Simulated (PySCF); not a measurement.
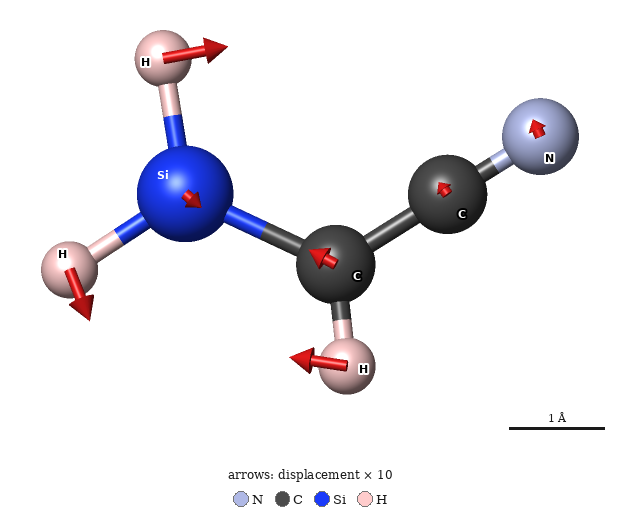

This is a relaxation of C₂H₃NSi. The starting structure is drawn; red arrows show the displacements, 10 times their true length. The two geometries are superimposed by the best rigid fit.

The picture is a ball-and-stick view, seen face on.

These are results of PySCF, RKS PBE0-D4/def2-TZVP, density fitting, not measurements. 

### Which element moves most?

Hydrogen: up to 0.070 Å, against 0.033 Å for carbon.

### Describe the change and its energy.

An H atom moves most after the best rigid fit: 0.070 Å. By element the largest moves are H 0.070 Å, C 0.033 Å, Si 0.023 Å, N 0.020 Å. Some distances before and after: C–Si 1.768 → 1.713 Å, H–Si 1.454 → 1.474 Å, C–C 1.390 → 1.405 Å. Bond angles that change, for instance: H–Si–H 113.7° → 117.2°, C–Si–H 124.8° → 122.4°, Si–C–H 121.9° → 119.9°. After 5 geometry steps the energy has fallen by 0.073 eV.

Run time: the PBE0-D4/def2-TZVP relaxation behind this (7 atoms in its input) took 66 s of wall time on 2 threads of virtual AMD Turin. The host was shared with other jobs, which can slow a run.
